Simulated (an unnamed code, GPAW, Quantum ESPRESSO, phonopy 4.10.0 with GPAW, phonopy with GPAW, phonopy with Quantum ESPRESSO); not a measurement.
# RbSbSe3 (Pm-3m): frozen phonons in the unit cell, part 2 of 2

Aim: the zone-centre modes of RbSbSe3 (Pm-3m) from the forces on displaced atoms, in more than one program.

Quantum ESPRESSO 7.5; DFT PBE, scalar-relativistic, plane waves, PseudoDojo norm-conserving pseudopotentials (first level; the others are named where they enter).

So far. Step 5 (From forces to phonons, Quantum ESPRESSO PBE (own cell)): The lowest optical mode at Γ is imaginary, 69i cm⁻¹. Step 6 (Forces on displaced atoms, GPAW PBE): The largest force components lie between 0.012 and 0.022 eV/Å.

The structure was built from a prototype and need not be the compound's stable phase.

## (7) Force constants by phonopy, GPAW PBE

Level of this step: DFT PBE, scalar-relativistic, plane waves, GPAW PAW setups (phonopy 4.10.0 with GPAW).

phonons.py

```python
import numpy as np
import phonopy

ph = phonopy.load('phonopy_disp.yaml', produce_fc=False, is_nac=False)
f = np.load('forces.npy')
ph.forces = f - f.mean(axis=1, keepdims=True)
ph.produce_force_constants()
ph.symmetrize_force_constants()
ph.run_qpoints([[0, 0, 0]])
print('THz', np.round(ph.qpoints.frequencies[0], 3))
ph.set_irreps([0, 0, 0], degeneracy_tolerance=0.05)
ph.show_irreps()
```

The run is started by

```bash
$ python phonons.py
```

Log:

```text
THz [-2.089 -2.089 -2.089 -0.935 -0.935 -0.935 -0.    -0.    -0.     1.541
  1.541  1.541  1.815  1.815  1.815]

-------------------------------
  Irreducible representations
-------------------------------
q-point: [0. 0. 0.]
Point group: m-3m
Point group at q-point: m-3m

Original rotation matrices:

     1         2         3         4         5         6
 --------  --------  --------  --------  --------  --------
  1  0  0  -1  0  0   0 -1  0   0  1  0  -1  0  0   1  0  0
  0  1  0   0 -1  0   1  0  0  -1  0  0   0 -1  0   0  1  0
  0  0  1   0  0 -1   0  0  1   0  0 -1   0  0  1   0  0 -1

     7         8         9        10        11        12
 --------  --------  --------  --------  --------  --------
  0  1  0   0 -1  0   1  0  0  -1  0  0   0 -1  0   0  1  0
 -1  0  0   1  0  0   0 -1  0   0  1  0  -1  0  0   1  0  0
  0  0  1   0  0 -1   0  0 -1   0  0  1   0  0 -1   0  0  1

    13        14        15        16        17        18
 --------  --------  --------  --------  --------  --------
 -1  0  0   1  0  0   0  1  0   0 -1  0   0  0  1   0  0 -1
  0  1  0   0 -1  0   1  0  0  -1  0  0   1  0  0  -1  0  0
  0  0 -1   0  0  1   0  0 -1   0  0  1   0  1  0   0 -1  0

    19        20        21        22        23        24
 --------  --------  --------  --------  --------  --------
  0  0  1   0  0 -1   0  0  1   0  0 -1   0  0  1   0  0 -1
  0 -1  0   0  1  0  -1  0  0   1  0  0   0  1  0   0 -1  0
  1  0  0  -1  0  0   0 -1  0   0  1  0  -1  0  0   1  0  0

    25        26        27        28        29        30
 --------  --------  --------  --------  --------  --------
  0  0 -1   0  0  1   0  0 -1   0  0  1   0  0 -1   0  0  1
  1  0  0  -1  0  0   0 -1  0   0  1  0  -1  0  0   1  0  0
  0 -1  0   0  1  0  -1  0  0   1  0  0   0  1  0   0 -1  0

    31        32        33        34        35        36
 --------  --------  --------  --------  --------  --------
  0  0 -1   0  0  1   0  1  0   0 -1  0   1  0  0  -1  0  0
[...]
37        38        39        40        41        42
 --------  --------  --------  --------  --------  --------
[...]
43        44        45        46        47        48
 --------  --------  --------  --------  --------  --------
[...]
Transformation matrix:

 1.000  0.000  0.000
 0.000  1.000  0.000
 0.000  0.000  1.000

Rotation matrices after transformation matrix:

     E         i        C4        S4       C4^2       sgh
 --------  --------  --------  --------  --------  --------
[...]
C4        S4       C4^2       sgh       C2        sgd
 --------  --------  --------  --------  --------  --------
[...]
C4^2       sgh       C2        sgd       C3        S6
 --------  --------  --------  --------  --------  --------
[...]
C2        sgd       C3        S6        C4        S4
 --------  --------  --------  --------  --------  --------
[...]
C3        S6        C2        sgd       C3        S6
 --------  --------  --------  --------  --------  --------
[...]
C4        S4        C3        S6        C4        S4
 --------  --------  --------  --------  --------  --------
[...]
0  1  0   0 -1  0   0  0  1   0  0 -1   0  0  1   0  0 -1
  1  0  0  -1  0  0   1  0  0  -1  0  0   0 -1  0   0  1  0

    C3        S6        C2        sgd       C3        S6
 --------  --------  --------  --------  --------  --------
  0 -1  0   0  1  0  -1  0  0   1  0  0   0 -1  0   0  1  0
  0  0  1   0  0 -1   0  0  1   0  0 -1   0  0 -1   0  0  1
 -1  0  0   1  0  0   0  1  0   0 -1  0   1  0  0  -1  0  0

    C2        sgd       C3        S6        C4        S4
 --------  --------  --------  --------  --------  --------
 -1  0  0   1  0  0   0  1  0   0 -1  0   1  0  0  -1  0  0
  0  0 -1   0  0  1   0  0 -1   0  0  1   0  0 -1   0  0  1
  0 -1  0   0  1  0  -1  0  0   1  0  0   0  1  0   0 -1  0

Character table:

  1 (  -2.089): T1u
    ( 3,   0.0) ( 3, 180.0) ( 1,   0.0) ( 1, 180.0) ( 1, 180.0) ( 1,   0.0)
    ( 1,   0.0) ( 1, 180.0) ( 1, 180.0) ( 1,   0.0) ( 1, 180.0) ( 1,   0.0)
    ( 1, 180.0) ( 1,   0.0) ( 1, 180.0) ( 1,   0.0) ( 0,   0.0) ( 0,   0.0)
    ( 1, 180.0) ( 1,   0.0) ( 0,   0.0) ( 0,   0.0) ( 1,   0.0) ( 1, 180.0)
    ( 0,   0.0) ( 0,   0.0) ( 1, 180.0) ( 1,   0.0) ( 0,   0.0) ( 0,   0.0)
    ( 1,   0.0) ( 1, 180.0) ( 0,   0.0) ( 0,   0.0) ( 1,   0.0) ( 1, 180.0)
    ( 0,   0.0) ( 0,   0.0) ( 1, 180.0) ( 1,   0.0) ( 0,   0.0) ( 0,   0.0)
    ( 1, 180.0) ( 1,   0.0) ( 0,   0.0) ( 0,   0.0) ( 1,   0.0) ( 1, 180.0)

  4 (  -0.935): T2u
    ( 3,   0.0) ( 3, 180.0) ( 1, 180.0) ( 1,   0.0) ( 1, 180.0) ( 1,   0.0)
    ( 1, 180.0) ( 1,   0.0) ( 1, 180.0) ( 1,   0.0) ( 1,   0.0) ( 1, 180.0)
    ( 1, 180.0) ( 1,   0.0) ( 1,   0.0) ( 1, 180.0) ( 0,   0.0) ( 0,   0.0)
    ( 1,   0.0) ( 1, 180.0) ( 0,   0.0) ( 0,   0.0) ( 1, 180.0) ( 1,   0.0)
    ( 0,   0.0) ( 0,   0.0) ( 1,   0.0) ( 1, 180.0) ( 0,   0.0) ( 0,   0.0)
    ( 1, 180.0) ( 1,   0.0) ( 0,   0.0) ( 0,   0.0) ( 1, 180.0) ( 1,   0.0)
    ( 0,   0.0) ( 0,   0.0) ( 1,   0.0) ( 1, 180.0) ( 0,   0.0) ( 0,   0.0)
    ( 1,   0.0) ( 1, 180.0) ( 0,   0.0) ( 0,   0.0) ( 1, 180.0) ( 1,   0.0)

  7 (  -0.000): T1u
[...]
10 (   1.541): T1u
[...]
13 (   1.815): T1u
    ( 3,   0.0) ( 3, 180.0) ( 1,   0.0) ( 1, 180.0) ( 1, 180.0) ( 1,   0.0)
    ( 1,   0.0) ( 1, 180.0) ( 1, 180.0) ( 1,   0.0) ( 1, 180.0) ( 1,   0.0)
    ( 1, 180.0) ( 1,   0.0) ( 1, 180.0) ( 1,   0.0) ( 0,   0.0) ( 0,   0.0)
    ( 1, 180.0) ( 1,   0.0) ( 0,   0.0) ( 0,   0.0) ( 1,   0.0) ( 1, 180.0)
    ( 0,   0.0) ( 0,   0.0) ( 1, 180.0) ( 1,   0.0) ( 0,   0.0) ( 0,   0.0)
    ( 1,   0.0) ( 1, 180.0) ( 0,   0.0) ( 0,   0.0) ( 1,   0.0) ( 1, 180.0)
    ( 0,   0.0) ( 0,   0.0) ( 1, 180.0) ( 1,   0.0) ( 0,   0.0) ( 0,   0.0)
    ( 1, 180.0) ( 1,   0.0) ( 0,   0.0) ( 0,   0.0) ( 1,   0.0) ( 1, 180.0)
```

Numbers from this step:

```
highest optical zone-centre mode (no LO-TO term) : 60.55 cm⁻¹
lowest optical zone-centre mode                  : -69.7 cm⁻¹
```

No LO-TO term; unit eigenvectors of the mass-weighted matrix. Modes at Γ, with each element's share of the kinetic energy (negative means imaginary):

```csv
mode,frequency (cm⁻¹),symmetry,Rb %,Sb %,Se %
1,-69.7,T1u,0,60,39
2,-69.7,T1u,0,60,39
3,-69.7,T1u,0,60,39
4,-31.2,T2u,0,0,100
5,-31.2,T2u,0,0,100
6,-31.2,T2u,0,0,100
7,0.0,T1u,19,27,53
8,0.0,T1u,19,27,53
9,0.0,T1u,19,27,53
10,51.4,T1u,74,1,25
11,51.4,T1u,74,1,25
12,51.4,T1u,74,1,25
13,60.5,T1u,6,11,83
14,60.5,T1u,6,11,83
15,60.5,T1u,6,11,83
```

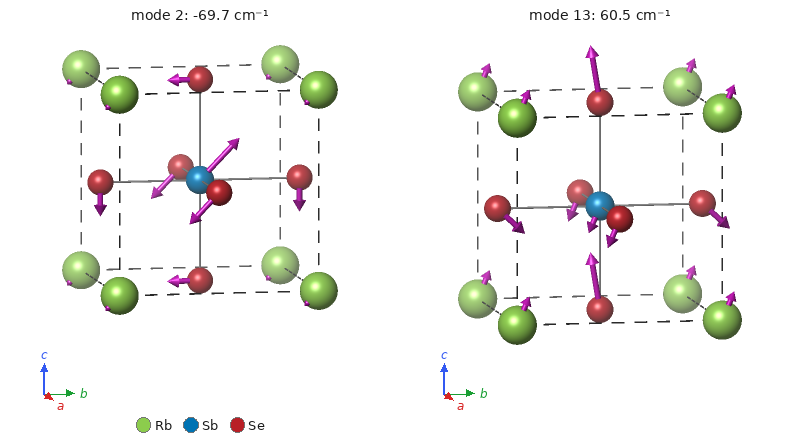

Displacement patterns of modes 2 and 13 at Γ; arrows are exaggerated. Some periodic images of atoms are drawn too.

The highest optical mode goes from 71 cm⁻¹ in the first level to 61 cm⁻¹ in the same cell.

## (8) Side by side: Quantum ESPRESSO PBE PseudoDojo 78 (own cell) and GPAW PBE 500

Both runs label their modes, so like is set beside like.

Numbers from this step:

```yaml
root_mean_square_difference: 5.24 cm⁻¹
largest_difference: 10.41 cm⁻¹
```

Optical modes, paired by symmetry label. Frequencies side by side, by row:

```csv
q (reciprocal lattice),mode,Quantum ESPRESSO PBE PseudoDojo 78 (own cell) (cm⁻¹),GPAW PBE 500 (cm⁻¹)
0 0 0,1,-68.75,-69.7
0 0 0,2,-68.75,-69.7
0 0 0,3,-68.75,-69.7
0 0 0,4,-31.24,-31.2
0 0 0,5,-31.24,-31.2
0 0 0,6,-31.24,-31.2
0 0 0,10,52.06,51.4
0 0 0,11,52.06,51.4
0 0 0,12,52.06,51.4
0 0 0,13,70.96,60.55
0 0 0,14,70.96,60.55
0 0 0,15,70.96,60.55
```

The largest difference on the solved modes is 10.4 cm⁻¹, 15 % of the first level's highest frequency, on a mode that goes from 71 to 61 cm⁻¹.

## (9) The ladder

Results are set side by side.

Optical modes at the zone centre, no LO-TO term. Levels:

```csv
level,volume (Å³/atom),highest (cm⁻¹),median (cm⁻¹),lowest optical (cm⁻¹),imaginary modes
Quantum ESPRESSO PBE PseudoDojo 78 (own cell),32.63,71,10.4,-68.8,6
GPAW PBE 500,32.63,60.5,10.1,-69.7,6
```

The highest mode spans 60.5 to 71.0 cm⁻¹ over the rows.

## (10) What came out

```json
{"space group after relaxation": "Pm-3m", "highest and lowest optical mode, Quantum ESPRESSO PBE PseudoDojo 78 (own cell)": "71 and -69 cm⁻¹", "highest and lowest optical mode, GPAW PBE 500": "60 and -70 cm⁻¹", "highest optical zone-centre mode (no LO-TO term) (first level)": "71.0 cm⁻¹"}
```

**Reading.** With Quantum ESPRESSO PBE the optical modes of RbSbSe3 at the zone centre run from 69i to 71 cm⁻¹, so the structure is a saddle point at this level. In the first level's cell, GPAW PBE 500 misses Quantum ESPRESSO PBE PseudoDojo 78 by 7.4 % of its highest frequency (root mean square). Imaginary modes count as negative numbers here; near zero a small change of the force constants moves a frequency far, so these shares overstate differences in soft modes and another measure could rank the levels otherwise. Every level has imaginary modes at the zone centre, so this structure is a saddle point. These are harmonic frequencies at zero temperature: anharmonic shifts and linewidths and thermal expansion are left out. Spin-orbit coupling is left out, which can matter for the heavy elements here. The functional closes or nearly closes the gap here, so the crystal was run with smearing as for a metal, whatever it is in nature. The structure is a hypothetical one, built on a prototype. The electrons are smeared by 0.1 eV in the forces, which acts like an electron temperature; in a metal or semimetal, modes can move by several per cent with it and with the k mesh.

Wall times in the study that this comes from, which may hold more runs than are used here (PBE, RbSbSe3, 5 atoms), on shared hosts:

| program | run | k-mesh | cutoff | supercell | hardware | wall time |
| --- | --- | --- | --- | --- | --- | --- |
| unnamed code | SCF | 4×4×4 | 420 eV | – | 4 threads of Arm Neoverse V2 | 1.4 s |

[Host names and launcher messages were left out of these logs when they were recorded.]

[Logs are printed without paths, hosts, clocks, repeated set-up lines and the standing remarks that a program may print on its own settings, such as how far it seeks lower states.]

[Hosts, paths, dates, database ids (printed as entryN), source tags and the programs' standing remarks are cut or masked in the printed files.]
